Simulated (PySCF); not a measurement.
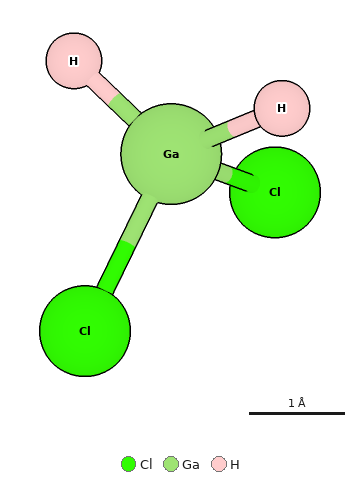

Fig. 1: The structure as given in the input (ball-and-stick view, seen at a tilt). Sticks mark near contacts. Bond lengths as drawn: Cl–Ga 2.14 Å and Ga–H 1.46 to 1.69 Å.

GaH₂Cl₂ (charge −1): geometry relaxation (part 1 of 3)

System: GaH₂Cl₂, charge −1, SMILES [Cl][GaH2-][Cl].
Method: HF/BFD-VDZ, RHF, dispersion D4, core potentials bfd (PySCF 2.14.0).

The atoms were displaced at random from an optimised geometry.

## Input file (run.py)
```python
from pyscf import gto, scf
from pyscf.geomopt.geometric_solver import kernel as optimise

mol = gto.M(
    atom='start.xyz',
    max_memory=1860,
    charge=-1,
    basis='bfd-vdz',
    ecp='bfd',
    verbose=4,
)

calc0 = scf.RHF(mol)
calc0 = calc0.density_fit()
calc0.disp = 'd4'
converged, mol_eq = optimise(calc0, maxsteps=100)
print('converged:', converged)
print(mol_eq.tostring())

calc0.reset(mol_eq)
mol = mol_eq
calc0.kernel()
energy = calc0.e_tot
print('E = %.10f Eh' % energy)
```

## File start.xyz
```
5

Cl    -2.057124     0.039936    -0.044758
Ga     0.080787     0.060489    -0.198591
Cl     0.777474    -1.233804     1.360353
H      0.504244    -0.539868    -1.459816
H      0.720623     1.577658     0.172728
```

Hardware: 1 thread of Arm Neoverse V1, 24 GiB of memory available, shared host.

Run as:
```bash
OMP_NUM_THREADS=1 python run.py
```

## Log
```
PySCF version 2.14.0

[INPUT] num. atoms = 5
[INPUT] num. electrons = 20
[INPUT] charge = -1
[INPUT] spin (= nelec alpha-beta = 2S) = 0
[INPUT] symmetry False subgroup None
[INPUT] Mole.unit = angstrom
[INPUT] Symbol           X                Y                Z      unit          X                Y                Z       unit  Magmom
[INPUT]  1 Cl    -2.057124000000   0.039936000000  -0.044758000000 AA   -3.887400964270   0.075468102511  -0.084580361883 Bohr   0.0
[INPUT]  2 Ga     0.080787000000   0.060489000000  -0.198591000000 AA    0.152665304425   0.114307643549  -0.375282600804 Bohr   0.0
[INPUT]  3 Cl     0.777474000000  -1.233804000000   1.360353000000 AA    1.469212928970  -2.331551651393   2.570694602730 Bohr   0.0
[INPUT]  4 H      0.504244000000  -0.539868000000  -1.459816000000 AA    0.952883059955  -1.020202663417  -2.758652432258 Bohr   0.0
[INPUT]  5 H      0.720623000000   1.577658000000   0.172728000000 AA    1.361780109062   2.981341538229   0.326408614044 Bohr   0.0

nuclear repulsion = 25.0880710219323
number of shells = 21
number of NR pGTOs = 209
number of NR cGTOs = 49
basis = bfd-vdz
ecp = bfd
Create scanner for <class 'pyscf.df.grad.rhf.Gradients'>
Create scanner for <class 'pyscf.df.df_jk.DFRHF'>

#|     Arguments passed to driver run_optimizer():      |#
customengine              <pyscf.geomopt.geometric_solver.PySCFEngine object>
maxiter                   100
----------------------------------------------------------
Custom engine selected.
Bonds will be generated from interatomic distances less than 1.20 times sum of covalent radii
15 internal coordinates being used (instead of 15 Cartesians)
Internal coordinate system (atoms numbered from 1):
Distance 1-2
Distance 2-3
Distance 2-4
Distance 2-5
Angle 1-2-3
Angle 1-2-4
Angle 1-2-5
Angle 3-2-4
Angle 3-2-5
Angle 4-2-5
Translation-X 1-5
Translation-Y 1-5
Translation-Z 1-5
Rotation-A 1-5
Rotation-B 1-5
Rotation-C 1-5
<class 'geometric.internal.Distance'> : 4
<class 'geometric.internal.Angle'> : 6
<class 'geometric.internal.TranslationX'> : 1
<class 'geometric.internal.TranslationY'> : 1
<class 'geometric.internal.TranslationZ'> : 1
<class 'geometric.internal.RotationA'> : 1
<class 'geometric.internal.RotationB'> : 1
<class 'geometric.internal.RotationC'> : 1
> ===== Optimization Info: ====
> Job type: Energy minimization
> Maximum number of optimization cycles: 100
> Initial / maximum trust radius (Angstrom): 0.100 / 0.300
> Convergence Criteria:
> Will converge when all 5 criteria are reached:
>  |Delta-E| < 1.00e-06
>  RMS-Grad  < 3.00e-04
>  Max-Grad  < 4.50e-04
>  RMS-Disp  < 1.20e-03
>  Max-Disp  < 1.80e-03
> === End Optimization Info ===

Geometry optimization cycle 1
Cartesian coordinates (Angstrom)
 Atom        New coordinates             dX        dY        dZ
  Cl  -2.057124   0.039936  -0.044758    0.000000  0.000000  0.000000
  Ga   0.080787   0.060489  -0.198591    0.000000  0.000000  0.000000
  Cl   0.777474  -1.233804   1.360353   -0.000000  0.000000  0.000000
   H   0.504244  -0.539868  -1.459816    0.000000  0.000000  0.000000
   H   0.720623   1.577658   0.172728    0.000000  0.000000  0.000000

WARN: Mole.unit (angstrom) is changed to Bohr

New geometry
   1 Cl    -2.057124000000   0.039936000000  -0.044758000000 AA   -3.887400964270   0.075468102511  -0.084580361883 Bohr
   2 Ga     0.080787000000   0.060489000000  -0.198591000000 AA    0.152665304425   0.114307643549  -0.375282600804 Bohr
   3 Cl     0.777474000000  -1.233804000000   1.360353000000 AA    1.469212928970  -2.331551651393   2.570694602730 Bohr
   4 H      0.504244000000  -0.539868000000  -1.459816000000 AA    0.952883059955  -1.020202663417  -2.758652432258 Bohr
   5 H      0.720623000000   1.577658000000   0.172728000000 AA    1.361780109062   2.981341538229   0.326408614044 Bohr

******** <class 'pyscf.scf.hf.DFRHF_Scanner'> ********
method = DFRHF_Scanner
initial guess = minao
damping factor = 0
level_shift factor = 0
DIIS = <class 'pyscf.scf.diis.CDIIS'>
diis_start_cycle = 1
diis_space = 8
diis_damp = 0
SCF conv_tol = 1e-09
SCF conv_tol_grad = None
SCF max_cycles = 50
direct_scf = False
Set gradient conv threshold to 3.16228e-05
Initial guess from minao.
******** <class 'pyscf.df.df.DF'> ********
auxbasis = None
ETB for H: l = 0, exps = 0.0598 * 2^n , n = 0..7
ETB for H: l = 1, exps = 0.01894201678808252 * 2^n , n = 0..8
ETB for H: l = 2, exps = 0.006 * 2^n , n = 0..9
ETB for Ga: l = 0, exps = 0.063796 * 2^n , n = 0..9
ETB for Ga: l = 1, exps = 0.05886221844273286 * 2^n , n = 0..8
ETB for Ga: l = 2, exps = 0.05431 * 2^n , n = 0..8
ETB for Ga: l = 3, exps = 0.14072178516491324 * 2^n , n = 0..4
ETB for Ga: l = 4, exps = 0.364622 * 2^n , n = 0..0
ETB for Cl: l = 0, exps = 0.239888 * 2^n , n = 0..6
ETB for Cl: l = 1, exps = 0.18889907417454432 * 2^n , n = 0..7
ETB for Cl: l = 2, exps = 0.148748 * 2^n , n = 0..7
ETB for Cl: l = 3, exps = 0.44010341763726396 * 2^n , n = 0..3
ETB for Cl: l = 4, exps = 1.302142 * 2^n , n = 0..0

WARN: Even tempered Gaussians are generated as DF auxbasis for  H Ga Cl

Calc dispersion correction with DFTD4.
Parameters: xc=hf, atm=True
init E= -32.3013739104407
  HOMO = -0.351944931447424  LUMO = 0.0313060545427919  gap/eV = 10.42879
cycle= 1 E= -32.8702973060797  delta_E= -0.569  |g|= 0.276  |ddm|=    5
  HOMO = -0.186206056038328  LUMO = 0.211587992684613  gap/eV = 10.82453
cycle= 2 E= -32.8982436405117  delta_E= -0.0279  |g|= 0.0698  |ddm|= 1.11
  HOMO = -0.204090436110778  LUMO = 0.211459714950855  gap/eV = 11.30770
cycle= 3 E= -32.9000586126004  delta_E= -0.00181  |g|= 0.014  |ddm|= 0.246
  HOMO = -0.205839627924333  LUMO = 0.211335141706662  gap/eV = 11.35190
cycle= 4 E= -32.900186692875  delta_E= -0.000128  |g|= 0.00209  |ddm|= 0.113
  HOMO = -0.205461603150758  LUMO = 0.211389425559027  gap/eV = 11.34309
cycle= 5 E= -32.900189616487  delta_E= -2.92e-06  |g|= 0.000566  |ddm|= 0.0145
  HOMO = -0.205501241224654  LUMO = 0.211371640062053  gap/eV = 11.34369
cycle= 6 E= -32.9001898063617  delta_E= -1.9e-07  |g|= 0.000113  |ddm|= 0.00385
  HOMO = -0.205510450236268  LUMO = 0.211373350700636  gap/eV = 11.34399
cycle= 7 E= -32.9001898158001  delta_E= -9.44e-09  |g|= 1.71e-05  |ddm|= 0.000673
  HOMO = -0.205512190216315  LUMO = 0.211372808673955  gap/eV = 11.34402
cycle= 8 E= -32.9001898160079  delta_E= -2.08e-10  |g|= 5.13e-06  |ddm|= 0.000127
  HOMO = -0.205511178463227  LUMO = 0.211373046238449  gap/eV = 11.34400
Extra cycle  E= -32.9001898160249  delta_E= -1.7e-11  |g|= 1.88e-06  |ddm|= 2.63e-05
converged SCF energy = -32.9001898160249

******** <class 'pyscf.grad.rhf.Gradients_Scanner'> for <class 'pyscf.scf.hf.DFRHF_Scanner'> ********
unit = Eh/Bohr
Calc dispersion correction with DFTD4.
Parameters: xc=hf, atm=True
--------------- DFRHF_Scanner gradients ---------------
         x                y                z
0 Cl     0.0231663867    -0.0022963978    -0.0002465269
1 Ga    -0.0153404284    -0.0407664318    -0.0188261967
2 Cl    -0.0087700766     0.0164910845    -0.0199569449
3 H    -0.0086200592     0.0131239592     0.0336493089
4 H     0.0095641774     0.0134477858     0.0053803595
----------------------------------------------
cycle 1: E = -32.900189816  dE = -32.9002  norm(grad) = 0.0722558
Step    0 : Gradient = 3.231e-02/4.745e-02 (rms/max) Energy = -32.9001898160
Hessian Eigenvalues: 5.00000e-02 5.00000e-02 5.00000e-02 ... 2.22474e-01 2.23051e-01 2.38559e-01

Geometry optimization cycle 2
Cartesian coordinates (Angstrom)
 Atom        New coordinates             dX        dY        dZ
  Cl  -2.086156   0.095339  -0.044841   -0.029032  0.055403 -0.000083
  Ga   0.108657   0.068275  -0.168955    0.027870  0.007786  0.029636
  Cl   0.818230  -1.268441   1.438112    0.040756 -0.034637  0.077759
   H   0.528091  -0.531219  -1.551081    0.023847  0.008649 -0.091265
   H   0.657183   1.540457   0.156682   -0.063440 -0.037201 -0.016046
New geometry
   1 Cl    -2.086156020407   0.095338758167  -0.044841336181 AA   -3.942263531683   0.180164141991  -0.084737844441 Bohr
   2 Ga     0.108656538928   0.068275143456  -0.168954987931 AA    0.205331100216   0.129021322247  -0.319278654569 Bohr
   3 Cl     0.818230215825  -1.268440852376   1.438112186040 AA    1.546231014753  -2.397005816201   2.717638168015 Bohr
   4 H      0.528090523709  -0.531218821888  -1.551081459063 AA    0.997946458789  -1.003858085583  -2.931119154519 Bohr
   5 H      0.657182741946   1.540456772642   0.156681597135 AA    1.241895396069   2.911041407024   0.296085307344 Bohr

******** <class 'pyscf.scf.hf.DFRHF_Scanner'> ********
method = DFRHF_Scanner
initial guess = minao
damping factor = 0
level_shift factor = 0
DIIS = <class 'pyscf.scf.diis.CDIIS'>
diis_start_cycle = 1
diis_space = 8
diis_damp = 0
SCF conv_tol = 1e-09
SCF conv_tol_grad = None
SCF max_cycles = 50
direct_scf = False
Set gradient conv threshold to 3.16228e-05
******** <class 'pyscf.df.df.DF'> ********
auxbasis = None
ETB for H: l = 0, exps = 0.0598 * 2^n , n = 0..7
ETB for H: l = 1, exps = 0.01894201678808252 * 2^n , n = 0..8
ETB for H: l = 2, exps = 0.006 * 2^n , n = 0..9
ETB for Ga: l = 0, exps = 0.063796 * 2^n , n = 0..9
ETB for Ga: l = 1, exps = 0.05886221844273286 * 2^n , n = 0..8
ETB for Ga: l = 2, exps = 0.05431 * 2^n , n = 0..8
ETB for Ga: l = 3, exps = 0.14072178516491324 * 2^n , n = 0..4
ETB for Ga: l = 4, exps = 0.364622 * 2^n , n = 0..0
ETB for Cl: l = 0, exps = 0.239888 * 2^n , n = 0..6
ETB for Cl: l = 1, exps = 0.18889907417454432 * 2^n , n = 0..7
ETB for Cl: l = 2, exps = 0.148748 * 2^n , n = 0..7
ETB for Cl: l = 3, exps = 0.44010341763726396 * 2^n , n = 0..3
ETB for Cl: l = 4, exps = 1.302142 * 2^n , n = 0..0

WARN: Even tempered Gaussians are generated as DF auxbasis for  H Ga Cl

Calc dispersion correction with DFTD4.
Parameters: xc=hf, atm=True
init E= -32.8844799812736
  HOMO = -0.21340621774541  LUMO = 0.210418423522623  gap/eV = 11.53286
cycle= 1 E= -32.9097362017987  delta_E= -0.0253  |g|= 0.0239  |ddm|= 0.665
  HOMO = -0.212636223803661  LUMO = 0.211035629620505  gap/eV = 11.52870
cycle= 2 E= -32.9099921244214  delta_E= -0.000256  |g|= 0.0052  |ddm|= 0.131
  HOMO = -0.213031144517234  LUMO = 0.210987803289296  gap/eV = 11.53814
cycle= 3 E= -32.9100092170115  delta_E= -1.71e-05  |g|= 0.00164  |ddm|= 0.0332
  HOMO = -0.212837523825238  LUMO = 0.211034830700765  gap/eV = 11.53415
cycle= 4 E= -32.9100114387888  delta_E= -2.22e-06  |g|= 0.000423  |ddm|= 0.013
  HOMO = -0.212865216405084  LUMO = 0.211026907609622  gap/eV = 11.53469
cycle= 5 E= -32.9100116421567  delta_E= -2.03e-07  |g|= 7.35e-05  |ddm|= 0.00432
  HOMO = -0.212862215258219  LUMO = 0.211028384410941  gap/eV = 11.53465
cycle= 6 E= -32.9100116461599  delta_E= -4e-09  |g|= 2.25e-05  |ddm|= 0.000398
  HOMO = -0.212863159801169  LUMO = 0.211027682672048  gap/eV = 11.53466
cycle= 7 E= -32.9100116465443  delta_E= -3.84e-10  |g|= 4.28e-06  |ddm|= 0.000131
  HOMO = -0.212863090354799  LUMO = 0.211027744005032  gap/eV = 11.53466
Extra cycle  E= -32.9100116465612  delta_E= -1.69e-11  |g|= 1.75e-06  |ddm|= 2.46e-05
converged SCF energy = -32.9100116465612

******** <class 'pyscf.grad.rhf.Gradients_Scanner'> for <class 'pyscf.scf.hf.DFRHF_Scanner'> ********
unit = Eh/Bohr
Calc dispersion correction with DFTD4.
Parameters: xc=hf, atm=True
--------------- DFRHF_Scanner gradients ---------------
         x                y                z
0 Cl     0.0089136923    -0.0000086955    -0.0003553892
1 Ga    -0.0086057650    -0.0117077320     0.0019704396
2 Cl    -0.0022885509     0.0050983111    -0.0052017035
3 H    -0.0003397001     0.0026867922     0.0031205565
4 H     0.0023203237     0.0039313242     0.0004660966
----------------------------------------------
cycle 2: E = -32.9100116466  dE = -0.00982183  norm(grad) = 0.019774
Step    1 : Displace = 7.639e-02/9.472e-02 (rms/max) Trust = 1.000e-01 (=) Grad = 8.843e-03/1.466e-02 (rms/max) E (change) = -32.9100116466 (-9.822e-03) Quality = 1.157
Hessian Eigenvalues: 5.00000e-02 5.00000e-02 5.00000e-02 ... 2.08837e-01 2.23635e-01 2.40184e-01

Geometry optimization cycle 3
Cartesian coordinates (Angstrom)
 Atom        New coordinates             dX        dY        dZ
  Cl  -2.102213   0.105479  -0.047173   -0.016057  0.010140 -0.002332
  Ga   0.120912   0.084402  -0.167413    0.012256  0.016127  0.001542
  Cl   0.831015  -1.280436   1.449363    0.012785 -0.011995  0.011251
   H   0.531733  -0.538628  -1.560544    0.003642 -0.007409 -0.009463
   H   0.644557   1.533594   0.155684   -0.012625 -0.006863 -0.000998
New geometry
   1 Cl    -2.102213346544   0.105478612457  -0.047173441016 AA   -3.972607480374   0.199325689543  -0.089144883874 Bohr
   2 Ga     0.120912222454   0.084402424329  -0.167413209286 AA    0.228490985550   0.159497466232  -0.316365115184 Bohr
   3 Cl     0.831014857580  -1.280436037744   1.449362929132 AA    1.570390486271  -2.419673431360   2.738898991156 Bohr
   4 H      0.531732839759  -0.538627782698  -1.560544371446 AA    1.004829438581  -1.017858992382  -2.949001467264 Bohr
   5 H      0.644557426752   1.533593783656   0.155684092617 AA    1.218037008116   2.898072237446   0.294200296997 Bohr
```

Time and hardware: the PySCF run behind this (5 atoms in its input) took 46 s on one thread of Arm Neoverse V1. The machine was shared, so the time is rough.
